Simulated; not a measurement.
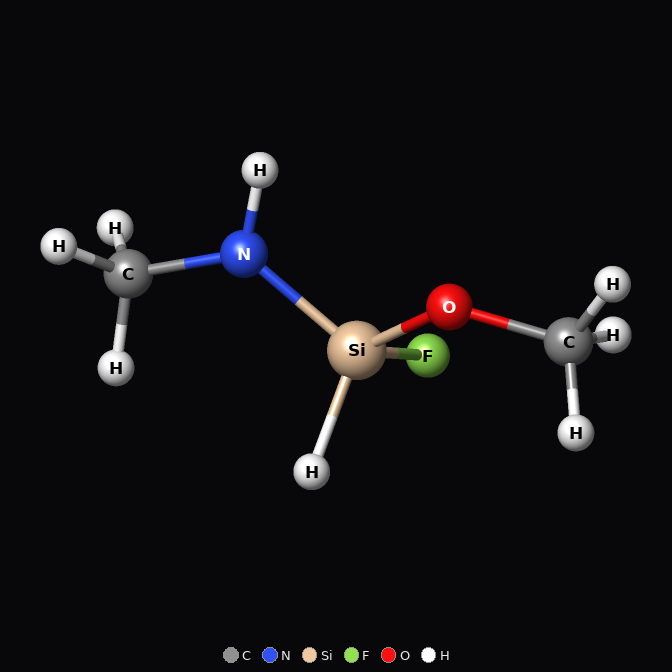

Harmonic vibrations computed with RKS PBE0-D4/def2-TZVP at a stationary point of the same level.

Question: Minimum or transition state?

Answer: A minimum: no imaginary frequency, and the lowest mode lies at 64 cm⁻¹.

Question: How many vibrational modes are there, and where do they lie?

Answer: 36 modes: 64, 73, 78, 122, 148, 209, 310, 335, 392, 440, 754, 795, 867, 870, 915, 1105, 1148, 1156, 1175, 1186, 1223, 1417, 1464, 1484, 1485, 1499, 1500, 1521, 2247, 3021, 3028, 3077, 3095, 3111, 3125, 3638 cm⁻¹.

Time and hardware: the PBE0-D4/def2-TZVP vibrational analysis behind this needed 93 s (wall time) on one NVIDIA H100 GPU, with 2 threads of AMD EPYC 7R13. Shared host and GPU; development build.
